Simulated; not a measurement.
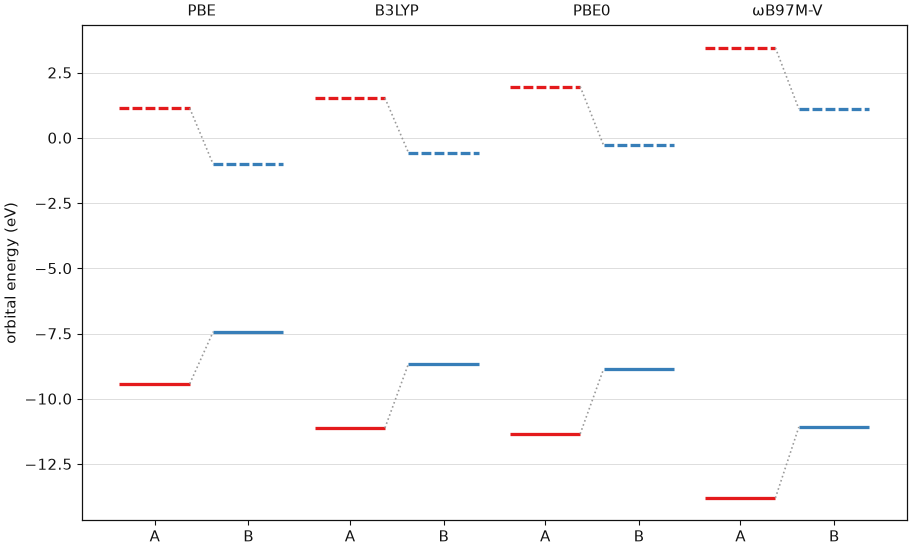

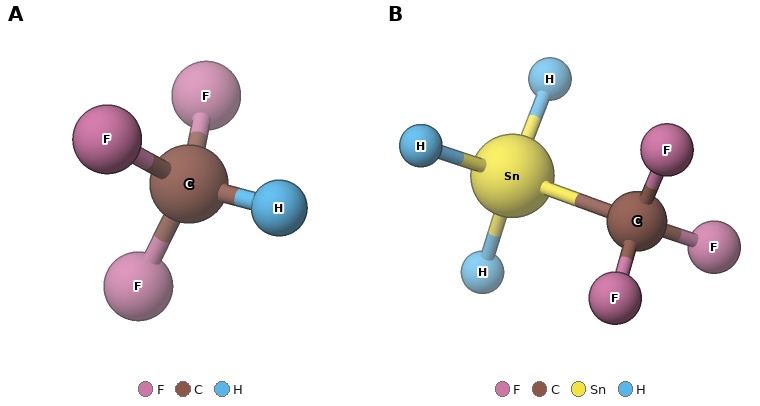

One change: A, CHF₃ (SMILES FC(F)F), becomes B, CH₃F₃Sn (SMILES F[C](F)(F)[SnH3]). H on C is replaced by SnH₃. HOMO (solid) and LUMO (dashed) computed in def2-TZVPP at PBE0-D4/def2-TZVP geometries, both minima by their frequencies, gas phase. Empty levels above zero depend strongly on the basis.

Q: What does the change do to HOMO and LUMO?

A: PBE: the HOMO rises by 1.99 eV, the LUMO falls by 2.15 eV, and the separation goes from 10.56 to 6.42 eV. B3LYP: the HOMO rises by 2.45 eV, the LUMO falls by 2.09 eV, and the separation goes from 12.64 to 8.10 eV. PBE0: the HOMO rises by 2.49 eV, the LUMO falls by 2.26 eV, and the separation goes from 13.31 to 8.57 eV. ωB97M-V: the HOMO rises by 2.72 eV, the LUMO falls by 2.34 eV, and the separation goes from 17.25 to 12.19 eV.

Q: Do the functionals agree on the effect?

A: They agree on the direction for both levels; the HOMO shift lies between 1.99 and 2.72 eV and the LUMO shift between −2.34 and −2.09 eV, while the separations themselves differ by up to 6.7 eV between functionals.

Caveats: core potentials past krypton; spin-orbit coupling is left out, and with Sn it can shift these values.
